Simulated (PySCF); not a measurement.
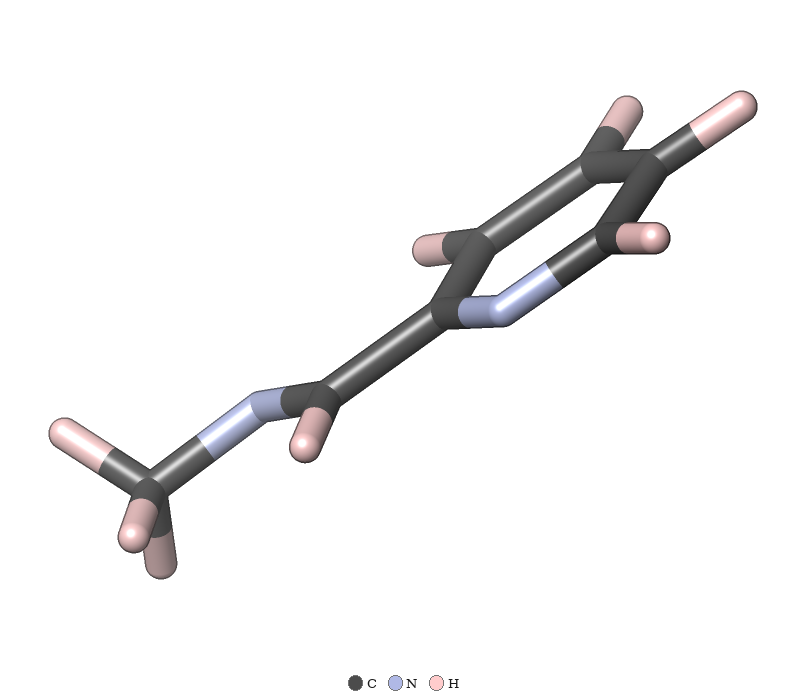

Stick drawing of a structure.

**Which formula does it have?**

C7H8N2, 17 atoms: 7 carbon, 8 hydrogen and 2 nitrogen.

**Does it have rings?**

Independent rings (smallest set): 1 of 6 members, 1 of them aromatic.

More results for the same structure follow; atom numbers are the same in all pictures, views and colours differ. The computed structure is the end point of a PBE0-D3(BJ)/def2-SVP optimisation. No frequency run is at hand to confirm it as a minimum.

### Symmetry

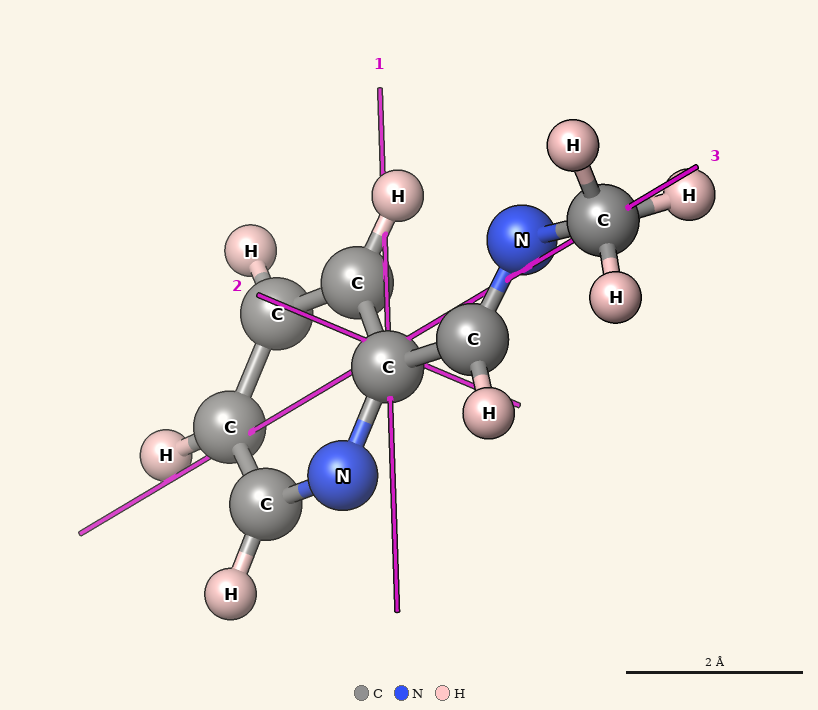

The three principal axes of inertia are drawn and numbered. Depth is shown by fading: the farther an atom, the more it takes the colour of the background. No frequency run is at hand to confirm it as a minimum. Masses are those of the most abundant isotopes; constants are for the rigid equilibrium geometry.

**Which line is the a axis (least moment of inertia), which b and which c?**

a is line 3, b is line 1, c is line 2; the moments are 97.2, 541, 636 u Å².

**What kind of rotor is it, and what are its rotational constants in GHz?**

An asymmetric top (Cs): A = 5.20, B = 0.933, C = 0.795 GHz. Ray's parameter κ is −0.94, close to the prolate limit.

### Ring current

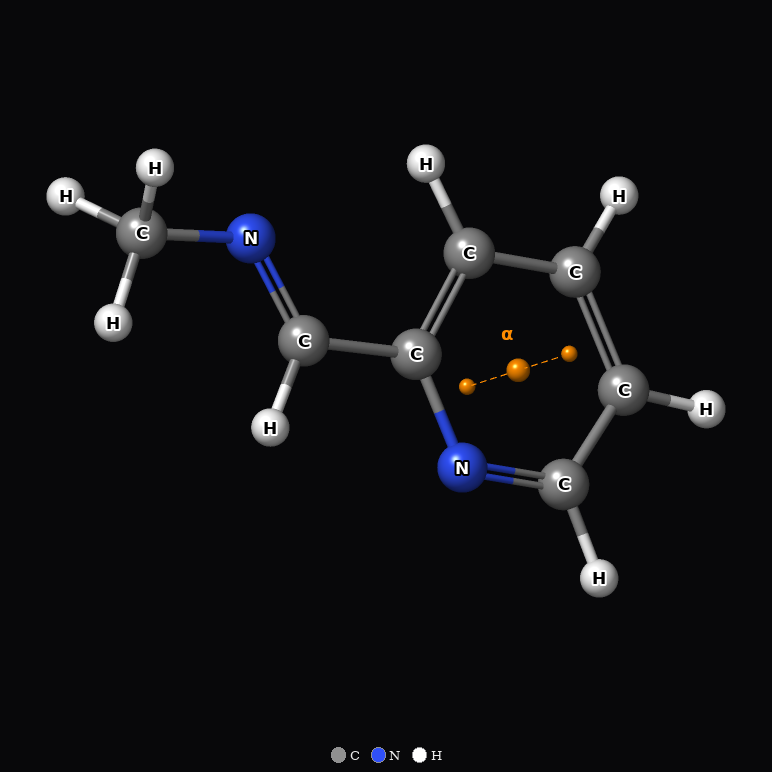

The small points mark where nucleus-independent chemical shifts (NICS) were computed: at the centre of each lettered ring and 1 Å above and below it. No frequency run is at hand to confirm it as a minimum. Level of theory: GIAO WP04/pcSseg-1 NMR shielding, non-relativistic, gas phase (PySCF 2.14.0).

Give NICS(0), NICS(1) and the out-of-plane component NICS(1)zz for each ring (means of the two sides).

```csv
ring,members,NICS(0),NICS(1),NICS(1)zz
α,C5N,−7.1,−10.5,−26.2
```

Values in ppm.

**What do the values say about the ring currents?**

Ring α: diatropic, as in an aromatic ring. NICS is one index among several.

### Excitation

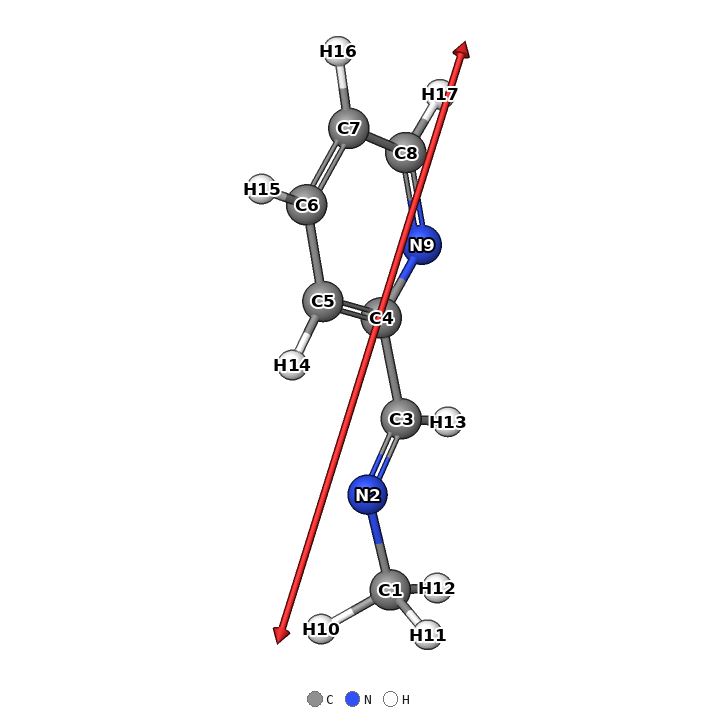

The double arrow shows the direction of the transition dipole to excited singlet state 7 (its length means nothing). No frequency run is at hand to confirm it as a minimum. Method: TDDFT PBE0/def2-SVPD, vertical, gas phase, core orbitals frozen in the response (PySCF 2.14.0).

**How is the transition polarised?**

Nearly parallel to the N2–C3 bond.

**Where does the transition lie, and how strong is it?**

6.38 eV (194 nm), oscillator strength 0.30, mainly HOMO−3 → LUMO (weight 0.59); transition dipole 3.52 D.

### Charges

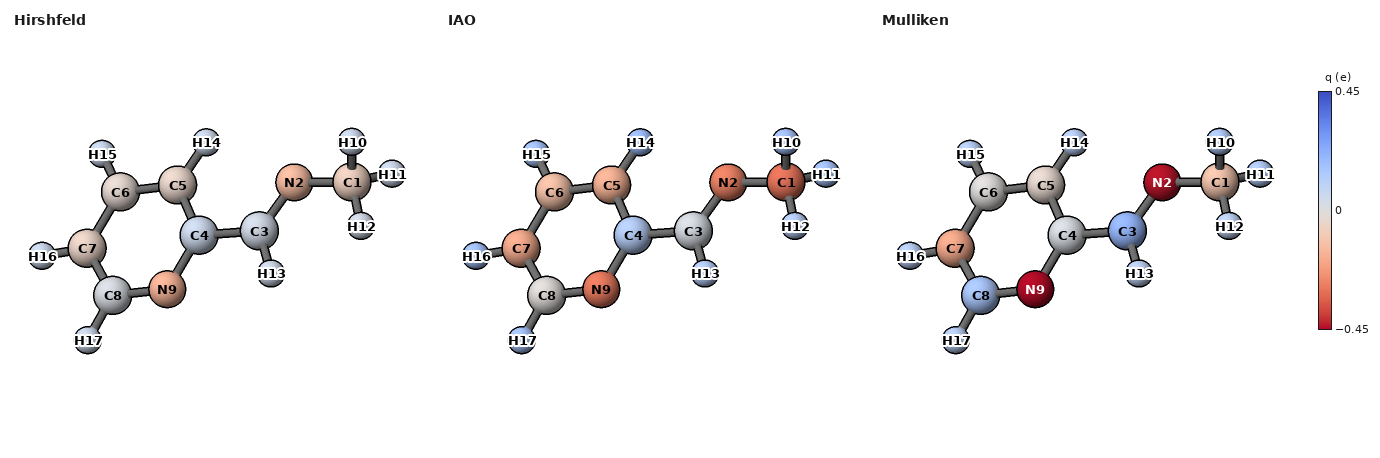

Atomic charges of one calculation by 3 schemes, on one colour scale. No frequency run is at hand to confirm it as a minimum. Method: PBE0/pcSseg-1 (PySCF 2.14.0).

**On which atom do the schemes disagree most?**

On N2 (from −0.43 to −0.14 e); N9 (from −0.44 to −0.16 e).

List the charges (e), one line for each set of equivalent atoms.

```
    atom  Hirshfeld    IAO  Mulliken
      C1      −0.07  −0.30     −0.11
      N2      −0.14  −0.27     −0.43
      C3       0.03   0.02      0.19
      C4       0.05   0.11      0.02
      C5      −0.04  −0.16     −0.03
      C6      −0.03  −0.12     −0.01
      C7      −0.05  −0.18     −0.18
      C8       0.01  −0.01      0.15
      N9      −0.16  −0.28     −0.44
H10, H11       0.05   0.16      0.13
     H12       0.03   0.11      0.09
     H13       0.04   0.12      0.09
     H14       0.05   0.17      0.10
     H15       0.06   0.16      0.11
     H16       0.06   0.16      0.10
     H17       0.05   0.15      0.10
```

Mulliken values depend strongly on the basis set and can even reverse the polarity of a bond.

Wall-clock times with 17 atoms in the input: WP04/pcSseg-1 NMR shielding, 25 s; PBE0/pcSseg-1 NMR shielding, 34 s; PBE0-D3(BJ)/def2-SVP geometry optimisation, 70 s; TDDFT PBE0/def2-SVPD, 6.3 min. They ran on one thread (processor not recorded). Each time covers all that its run computed.
